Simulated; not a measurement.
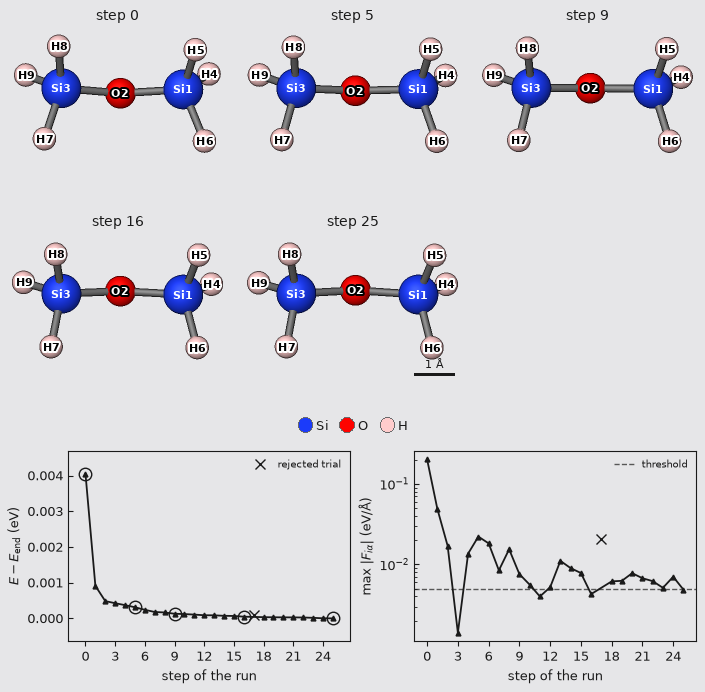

Frames of a relaxation of Si2H6O, marked on the history of the run. A ball-and-stick model, seen face on.

It is one of the separated products of a reaction.

Computed with RKS PBE0-D4/def2-TZVP. Settings: force threshold 0.005 eV/Å; at most 200 steps.

What happens along the run?

The atom that moves furthest after the best rigid fit is O2 (0.23 Å). Largest moves by element: O 0.23 Å, H 0.20 Å, Si 0.02 Å. Among other motions, groups turn about Si1–O2 by about 30°, O2–Si3 by about 25°. The energy falls by 0.004 eV in 24 accepted moves (25 points after the start). Largest force component: 0.2 eV/Å at the start, 0.0049 eV/Å at the end. The line search rejected the trial step at point 17 of the run, counted from 0. The forces were under the threshold at step 3 (counted from 0), but the run went on from there. From step 0 to 5: H6 moves most (0.08 Å), energy −0.004 eV. From step 5 to 9: O2 moves most (0.07 Å), energy 0.000 eV. From step 9 to 16: O2 moves most (0.08 Å), energy 0.000 eV. From step 16 to 25: O and H atoms move most (0.03 Å), energy 0.000 eV.

```csv
step,"E − E(0), eV","largest force component, eV/Å",note
0,0.0000,0.2016,
1,-0.0031,0.0489,
2,-0.0036,0.0171,
3,-0.0036,0.0014,
4,-0.0037,0.0136,
5,-0.0037,0.0222,
6,-0.0038,0.0183,
7,-0.0039,0.0084,
8,-0.0039,0.0154,
9,-0.0039,0.0076,
10,-0.0039,0.0056,
11,-0.0039,0.0040,
12,-0.0040,0.0052,
13,-0.0040,0.0111,
14,-0.0040,0.0090,
15,-0.0040,0.0078,
16,-0.0040,0.0043,
17,-0.0039,0.0209,rejected
18,-0.0040,0.0062,
19,-0.0040,0.0063,
20,-0.0040,0.0078,
21,-0.0040,0.0067,
22,-0.0040,0.0062,
23,-0.0040,0.0051,
24,-0.0040,0.0070,
25,-0.0040,0.0049,
```

Timing: a run of the PBE0-D4/def2-TZVP relaxation behind this (9 atoms in its input) took 29 s on 4 threads of Arm Neoverse V2. Launch command: `dft run in.yaml --threads 4 --pin off --events-out ev --progress --plain --max-ram 9574MiB`. The host was shared, and the program was a development build.
